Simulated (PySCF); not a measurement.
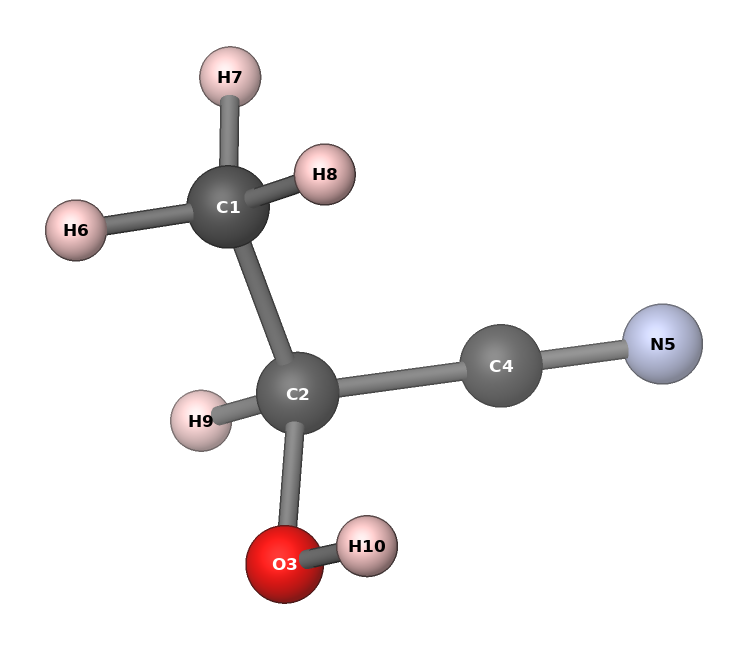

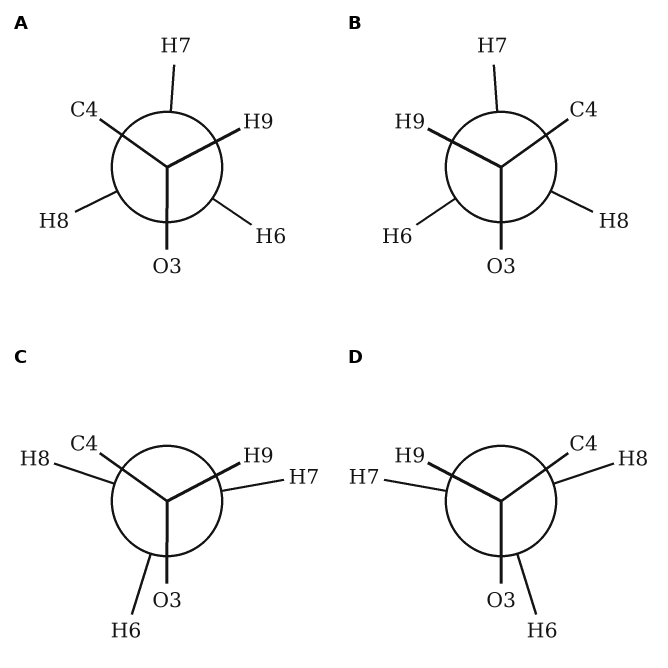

Depth is shown by fading: the farther an atom, the more it takes the colour of the background. Bonds that would overlap in a projection are set slightly apart. The geometry was computed by an optimisation with PBE0-D3(BJ)/def2-SVP. No frequency run is at hand to confirm it as a minimum.

### Which Newman projection shows the view along C2–C1, with C2 in front?

A. The torsion angle O3–C2–C1–H6 is −56°, synclinal (gauche).

Run time: the PBE0-D3(BJ)/def2-SVP geometry optimisation behind this (10 atoms in its input) needed 24 s (wall time) on one thread (processor not recorded).
